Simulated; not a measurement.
**SnS: band-structure calculation (part 1 of 2)**

The run: band-structure calculation of SnS (slab, 4 atoms in the cell). Method and program: DFT HSE06+D3(BJ), scalar-relativistic, plane waves, PAW, no spin polarisation (unnamed code).

Figures and captions count atoms from 1; the log counts them from 0 in places.

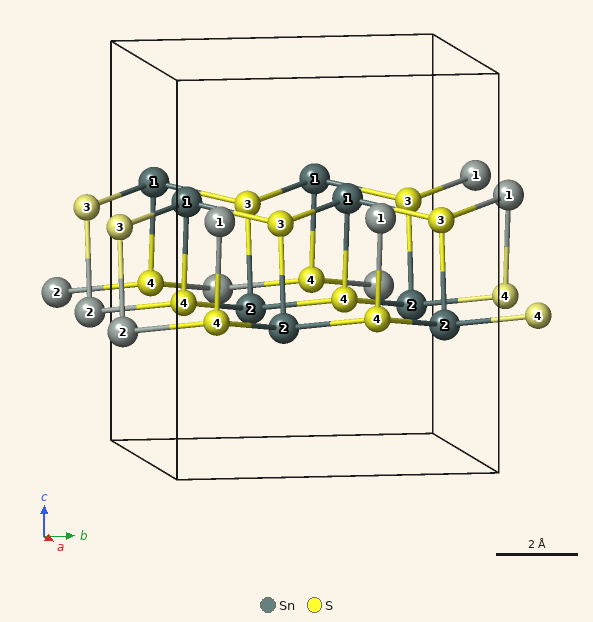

Figure 1. The input geometry (ball-and-stick view of the 2 × 2 repeat of the cell, with the vacuum cut short, seen slightly off an axis; neighbours outside the cell are drawn fainter; atoms are numbered from 1 in the order of the input). An atom can appear more than once, as a periodic image. Near neighbours in the periodic cell (some may lie outside the picture): Sn has 3 S at 2.60 to 2.71 Å; S has 3 Sn at 2.60 to 2.71 Å.

## Input file
```yaml
crystal:
  lattice:
    - [4.3822105036, 0.0, 0.0]
    - [0.0, 4.0518811555, 0.0]
    - [0.0, 0.0, 30.0]
  atoms:
    - { symbol: Sn, position: [0.0791018244, 0.25, 0.5491107551] }
    - { symbol: Sn, position: [0.5791018244, 0.75, 0.4508892449] }
    - { symbol: S, position: [0.4808981756, 0.75, 0.5362108872] }
    - { symbol: S, position: [-0.0191018244, 0.25, 0.4637891128] }
  periodic: [true, true, false]
basis:
  ecutwfc: 420
kpoints:
  mp_grid: { grid: [4, 6, 1] }
  band_path:
    path:
      - [0, 0, 0]
      - [0.5, 0, 0]
      - [0.5, 0.5, 0]
      - [0, 0.5, 0]
      - [0, 0, 0]
      - [0.5, 0.5, 0]
    npoints: 3
hamiltonian:
  xc: hse06
  dispersion: d3bj
scf:
  occupations: { method: gaussian, width: 0.02 }
output:
  forces: true
  stress: true
  eigenvalues: true
  populations: true
  write_density: true
  write_potential: true
  elf: true
  volumetric_format: npy
```

Launched with:
```bash
dft run input.yaml --threads 2 --pin off --max-ram 5120MiB --backend cpu --events-out ev --progress --plain --runs-dir out
```

## The program's output
```
Warning: output.stress: scf.convergence.dr2_threshold = 1e-7 eV (the SCF's general default) is looser than the 4e-10 eV advised for a printed stress (1e-10 eV for each atom of the cell: 4). What an SCF threshold leaves in a stress goes as its square root, and in the free energy as the threshold itself, and one threshold admits the most on a small cell: of the crystals measured, under no hybrid functional and no lock of the moments, on runs that ended without the residual-converged pass, on stresses that held no estimate of that error, the worst erred by over 100 MPa in a component at 1e-7 eV an atom and by under 5 at 1e-10. Set scf.convergence.dr2_threshold to 4e-10 eV or tighter. The threshold is an SCF's pass mark: one that does not reach it within its budget of iterations ends unconverged, or closes short of it on a stop that the run arms, and scf.convergence.dr2_threshold's page says what that costs each kind of run
Warning: output.stress: scf.exx.energy_threshold = 1e-6 eV is looser than the 4e-8 eV advised for a stress under a hybrid functional (1e-8 eV for each atom of the cell: 4). Every SCF of the exchange loop can meet its threshold on dr2 while the loop round them stops early: no threshold on dr2 bounds what that leaves in the stress. Set scf.exx.energy_threshold to 4e-8 eV or tighter. The threshold is the loop's pass mark: a loop that does not reach it within its budget of cycles ends unconverged, and scf.exx.energy_threshold's page has the law
Engine: dft, x86_64-unknown-linux-gnu
Pseudopotentials: kind: paw
Pseudopotential: Sn, paw, valence charge 14, recommended cutoff 420 eV (normal), Sn.paw
Pseudopotential: S, paw, valence charge 6, recommended cutoff 420 eV (normal), S.paw
Functional definition: HSE06
  parameter a = 0.25
  parameter omega = 0.11/bohr
  exchange = pbe_x - a*pbe_x_sr(omega) + a*exact_x_sr(omega)
  correlation = pbe_c
Crystal: 4 atoms, lattice volume = 532.686 Å³
Basis set: ecut = 420 eV, 10343 PW (Γ), exchange–correlation on 60×60×432 points (8 copies of the dense FFT grid, shifted against one another)
Bands: 24, of which v1, the nominal top of the filled ones, is band 20 counted from 1 (19 counted from 0)
Symmetry: 4 space group operations
Space group: Pmn21 (ITA 31), of the structure as read, at distance tolerance 8.1e-5 Å
k-points: 12 of 24 (time reversal used)
Non-local potential: Sn, projectors of the file, l = 0: 2, l = 1: 2, l = 2: 2, l = 3: 2
Non-local potential: S, projectors of the file, l = 0: 2, l = 1: 2, l = 2: 2
PAW form: soft (Blöchl's): semilocal exchange-correlation on the pseudo side does not see the compensation charge
PAW frozen core: Sn, regenerated for the run's functional, and the local potential with it (the file was generated under x = pbe(κ = 0.804, μ = 0.2195149727645171), c = pbe(β = 0.06672455060314922))
PAW frozen core: S, regenerated for the run's functional, and the local potential with it (the file was generated under x = pbe(κ = 0.804, μ = 0.2195149727645171), c = pbe(β = 0.06672455060314922))
PAW one-centre angular grid: Sn, 590 points (default); XC on 64 Gauss nodes
PAW one-centre angular grid: S, 110 points (default); XC on 64 Gauss nodes
Initial density: superposition of atomic densities (neutral atoms: chi_scale 0, normalization atom), corrected by the library's trained network
Initial wavefunctions: pseudopotential atomic-orbital guess
Functional: x = pbe(κ = 0.804, μ = 0.2195149727645171), c = pbe(β = 0.06672455060314922), warm-up for x = pbe(κ = 0.804, μ = 0.2195149727645171) + 0.25 (exact − pbe) at short range (hse, ω = 0.20786987370883472 Å⁻¹), c = pbe(β = 0.06672455060314922); HSE06 as pw.x's `hse` composes it (authors' and Libxc's form: `xc: wpbeh`)
SCF iter   1: F=—  HF=-13855.253355 eV  |F-HF|=—  |Δ(HF+E_count)|=         —  Δρ=1.16e-3  dr2=1.89e-2  ethr=1.77e-3  ⟨swp⟩=9.5  Hψ=1335  notcnv=0
preconditioner: auto → none  [insulator: Δε(μ)=1.767 eV  Ē_g=7.956 eV  σ=0.020 eV  W_gap=1.00  n_scr=52 (ndim 8)  ℏωp=7.2 eV  f_vac=0.761  D(μ)=0.00/eV (n_scr^D=0)]
SCF iter   2: F=—  HF=-13855.259539 eV  |F-HF|=—  |Δ(HF+E_count)|=   6.18e-3  Δρ=8.40e-4  dr2=1.50e-2  ethr=4.72e-5  ⟨swp⟩=6.4  Hψ=1103  notcnv=0  defer=11
iter 3 solved again at ethr=8.79e-7 eV; its pass at ethr=3.74e-5 eV (dr2=3.52e-4 eV) is discarded
SCF iter   3: F=—  HF=-13855.256117 eV  |F-HF|=—  |Δ(HF+E_count)|=   3.42e-3  Δρ=2.64e-4  dr2=3.40e-4  ethr=8.79e-7  ⟨swp⟩=4.8  Hψ=1541  notcnv=0  defer=2
SCF iter   4: F=-13855.256442 eV  HF=-13855.256422 eV  |F-HF|=2.05e-5  |Δ(HF+E_count)|=   3.05e-4  Δρ=9.78e-5  dr2=7.83e-5  ethr=8.50e-7  ⟨swp⟩=3.6  Hψ=669  notcnv=0  defer=2
SCF 1 stopped early in 4 iterations: F = -13855.256442 eV  dr2 = 7.83e-5
  greatest PAW one-centre occupation: 0.992 electrons in one spin orbital (limit 2), on the Sn atom at site 1 (counted from 0), in its partial waves of l = 2
Initial density: handed on by an earlier stage of this run
Initial wavefunctions: those handed on with the density
Functional: x = pbe(κ = 0.804, μ = 0.2195149727645171) + 0.25 (exact − pbe) at short range (hse, ω = 0.20786987370883472 Å⁻¹), c = pbe(β = 0.06672455060314922); HSE06 as pw.x's `hse` composes it (authors' and Libxc's form: `xc: wpbeh`)
Exchange kernel: α = 0.2500, screened, ω = 0.2079 Å⁻¹, Wigner–Seitz truncation, v(0) = 1044.9486 eV·Å³, q-mesh 4×6×1, nearest image of the exchange supercell L = 17.53 Å, pair-density grid 20×20×128, without the augmentation charges, whose exchange is taken in its separable form by FFT convolution over the k-point mesh (sized by the pseudopotential files, 30×30×216 at the most)
Frozen-core exchange: fock
SCF iter   1: F=—  HF=-13864.383354 eV  |F-HF|=—  |Δ(HF+E_count)|=         —  Δρ=2.28e-3  dr2=2.25e-2  ethr=1.96e-6  ⟨swp⟩=11.7  Hψ=1600  notcnv=0
preconditioner: auto → none  [insulator: Δε(μ)=2.478 eV  Ē_g=9.246 eV  σ=0.020 eV  W_gap=1.00  n_scr=52 (ndim 8)  ℏωp=7.2 eV  f_vac=0.761  D(μ)=0.00/eV (n_scr^D=0)]
SCF iter   2: F=—  HF=-13864.375982 eV  |F-HF|=—  |Δ(HF+E_count)|=   7.37e-3  Δρ=8.83e-4  dr2=4.01e-3  ethr=1.96e-6  ⟨swp⟩=4.6  Hψ=1092  notcnv=0
SCF iter   3: F=—  HF=-13864.387347 eV  |F-HF|=—  |Δ(HF+E_count)|=   1.14e-2  Δρ=5.20e-4  dr2=1.78e-3  ethr=1.96e-6  ⟨swp⟩=5.2  Hψ=1022  notcnv=0
SCF iter   4: F=—  HF=-13864.386795 eV  |F-HF|=—  |Δ(HF+E_count)|=   5.51e-4  Δρ=6.24e-5  dr2=6.18e-5  ethr=1.96e-6  ⟨swp⟩=4.0  Hψ=689  notcnv=0
SCF iter   5: F=—  HF=-13864.387083 eV  |F-HF|=—  |Δ(HF+E_count)|=   2.88e-4  Δρ=7.70e-5  dr2=3.82e-5  ethr=5.32e-8  ⟨swp⟩=5.2  Hψ=1093  notcnv=0
SCF iter   6: F=-13864.387072 eV  HF=-13864.387073 eV  |F-HF|=7.13e-7  |Δ(HF+E_count)|=   1.04e-5  Δρ=1.19e-5  dr2=2.92e-6  ethr=5.32e-8  ⟨swp⟩=3.4  Hψ=654  notcnv=0
SCF 2 stopped early in 6 iterations: F = -13864.387072 eV  dr2 = 2.92e-6
  Residual-converged pass: ⟨swp⟩=6.3  Hψ=1172  notcnv=0  max |occ|·‖R‖ = 6.0e-6 eV (tolerance 6.7e-6 eV)  dr2=3.07e-6  dr2_onsite=7.18e-8  max |Δocc| = 0.0e0
  greatest PAW one-centre occupation: 0.992 electrons in one spin orbital (limit 2), on the Sn atom at site 0 (counted from 0), in its partial waves of l = 2
hybrid outer 1: dexx = +1.331e-2 eV, tail = 1.09e-4 eV
Exchange kernel: α = 0.2500, screened, ω = 0.2079 Å⁻¹, Wigner–Seitz truncation, v(0) = 1044.9486 eV·Å³, q-mesh 4×6×1, nearest image of the exchange supercell L = 17.53 Å, pair-density grid 20×20×128, without the augmentation charges, whose exchange is taken in its separable form by FFT convolution over the k-point mesh (sized by the pseudopotential files, 30×30×216 at the most)
Frozen-core exchange: fock
SCF iter   1: F=—  HF=-13864.386441 eV  |F-HF|=—  |Δ(HF+E_count)|=         —  Δρ=1.43e-5  dr2=1.11e-6  ethr=1.36e-6  ⟨swp⟩=5.2  Hψ=691  notcnv=0
preconditioner: auto → none  [insulator: Δε(μ)=2.479 eV  Ē_g=9.243 eV  σ=0.020 eV  W_gap=1.00  n_scr=52 (ndim 8)  ℏωp=7.2 eV  f_vac=0.762  D(μ)=0.00/eV (n_scr^D=0)]
SCF iter   2: F=—  HF=-13864.386448 eV  |F-HF|=—  |Δ(HF+E_count)|=   7.20e-6  Δρ=1.22e-5  dr2=1.01e-6  ethr=2.30e-9  ⟨swp⟩=5.6  Hψ=1116  notcnv=0
SCF iter   3: F=—  HF=-13864.386448 eV  |F-HF|=—  |Δ(HF+E_count)|=   3.17e-7  Δρ=4.37e-6  dr2=1.37e-7  ethr=2.30e-9  ⟨swp⟩=3.1  Hψ=619  notcnv=0
SCF iter   4: F=—  HF=-13864.386449 eV  |F-HF|=—  |Δ(HF+E_count)|=   4.54e-7  Δρ=2.26e-6  dr2=4.68e-8  ethr=1.23e-10  ⟨swp⟩=5.4  Hψ=1123  notcnv=0  defer=1
SCF iter   5: F=—  HF=-13864.386449 eV  |F-HF|=—  |Δ(HF+E_count)|=   1.03e-8  Δρ=4.56e-7  dr2=5.95e-9  ethr=9.72e-11  ⟨swp⟩=4.0  Hψ=639  notcnv=0
SCF iter   6: F=-13864.386449 eV  HF=-13864.386449 eV  |F-HF|=1.22e-9  |Δ(HF+E_count)|=   1.25e-8  Δρ=4.45e-7  dr2=1.86e-9  ethr=1.09e-11  ⟨swp⟩=5.3  Hψ=929  notcnv=0  defer=3
SCF 3 converged in 6 iterations: F = -13864.386449 eV  dr2 = 1.86e-9
  Residual-converged pass: ⟨swp⟩=4.1  Hψ=809  notcnv=0  max |occ|·‖R‖ = 5.9e-7 eV (tolerance 6.3e-7 eV)  dr2=1.88e-9  dr2_onsite=8.30e-11  max |Δocc| = 0.0e0
hybrid outer 2: dexx = +2.038e-6 eV, tail = 6.12e-8 eV, Δε = 3.61e-3 eV (about 1.33e-4 eV left of the loop's levels), ΔF = 1.54e-2 eV/Å (tail 3.04e-3)
Exchange kernel: α = 0.2500, screened, ω = 0.2079 Å⁻¹, Wigner–Seitz truncation, v(0) = 1044.9486 eV·Å³, q-mesh 4×6×1, nearest image of the exchange supercell L = 17.53 Å, pair-density grid 20×20×128, without the augmentation charges, whose exchange is taken in its separable form by FFT convolution over the k-point mesh (sized by the pseudopotential files, 30×30×216 at the most)
Frozen-core exchange: fock
SCF iter   1: F=—  HF=-13864.386448 eV  |F-HF|=—  |Δ(HF+E_count)|=         —  Δρ=4.86e-7  dr2=2.07e-9  ethr=7.65e-10  ⟨swp⟩=7.5  Hψ=814  notcnv=0
preconditioner: auto → none  [insulator: Δε(μ)=2.480 eV  Ē_g=9.243 eV  σ=0.020 eV  W_gap=1.00  n_scr=52 (ndim 8)  ℏωp=7.2 eV  f_vac=0.762  D(μ)=0.00/eV (n_scr^D=0)]
SCF iter   2: F=-13864.386448 eV  HF=-13864.386448 eV  |F-HF|=1.02e-10  |Δ(HF+E_count)|=  2.00e-11  Δρ=1.58e-7  dr2=7.57e-10  ethr=3.52e-12  ⟨swp⟩=4.2  Hψ=835  notcnv=0
SCF 4 converged in 2 iterations: F = -13864.386448 eV  dr2 = 7.57e-10
  Residual-converged pass: ⟨swp⟩=4.1  Hψ=740  notcnv=0  max |occ|·‖R‖ = 7.9e-7 eV (tolerance 8.2e-7 eV)  dr2=7.59e-10  dr2_onsite=1.79e-11  max |Δocc| = 0.0e0
```

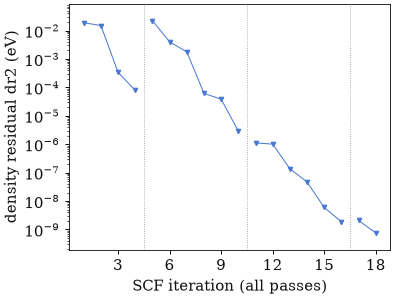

Figure 2. Convergence of the self-consistent field: density residual dr2 against the SCF iteration. The run starts with a semilocal functional; after that each stretch between dotted lines is one SCF of the hybrid functional between two exact rebuilds of the exchange operator by the outer loop. Early passes are stopped at a loose threshold. The passes take 4, 6, 6 and 2 iterations.

```
hybrid outer 3: dexx = +2.410e-9 eV, tail = 1.63e-9 eV, Δε = 2.15e-5 eV (about 3.90e-6 eV left of the loop's levels), ΔF = 1.94e-4 eV/Å (tail 4.25e-4)
NSCF: frozen V_eff on 16 k-points
hybrid SCF converged: 3 outer / 14 inner (+4 warm-up), last move |dexx| = 2.41e-9 eV, tail = 1.63e-9 eV
Stability not checked: this state was not tested for a lower state beside it, because the functional holds exact exchange (a hybrid, or Hartree-Fock), whose exchange loop this test does not read (fock_operator; see scf.lower_state_search)
Free energy (F): -13864.386448 eV
Frozen-core exchange: fock
Harris-Foulkes:  -13864.386448 eV  (|F-HF|=1.02e-10)
Internal energy: -13864.386448 eV  (E = F + TS)
E sigma→0 (E₀):  -13864.386448 eV
Fermi energy:    -3.958433 eV
--- Per-component energies (eV) ---
  E_band       = -771.479708
  E_kinetic    = 579.981332
  E_local      = -49824.943291  (includes V_loc(G=0)·N_el)
  E_nonlocal   = -10.655533
  E_hartree    = 24815.184846
  E_xc         = -756.555738
  E_vxc        = -293.078853  (∫ρ·V_xc dr)
  E_exx        = -94.669130  (= α·E_x^exact, valence–valence)
  E_paw        = -9585.541525  (= ΣΔE_a)
  E_vpaw       = -663.815251  (= ΣTr[D̂ρ^β])
  E_aug_tail   = 0.000002  (compensation charges beyond the density's cutoff)
  E_ewald      = 21013.543747
  E_disp       = -1.062209  (pairwise vdW)
  E_core_change = 0.331049  (= ΣΔE_core)
  E_smearing   = -0.000000  (= −TS)
  E_closure    = 0.000001  (closes the sum)
  Σ components = -13864.386448   (vs F -13864.386448, Δ=0.00e0)
--- Forces (eV/Å), atoms counted from 1 ---
  atom   1  Sn     0.13175041    -0.00000000    -0.20576954
  atom   2  Sn     0.13175041    -0.00000000     0.20576954
  atom   3  S     -0.13176151     0.00000000    -0.18635635
  atom   4  S     -0.13176151     0.00000000     0.18635635
  max |Σ_I F_I| component: 2.22e-5 eV/Å
```

The HSE06+D3(BJ) single point behind this (4 atoms in its input) took 4.8 min of wall time on 2 threads of AMD EPYC 9R45 (Zen 5), with a peak memory of 2.8 GiB. The host was shared, so the time is rough. The unnamed code was a development build.
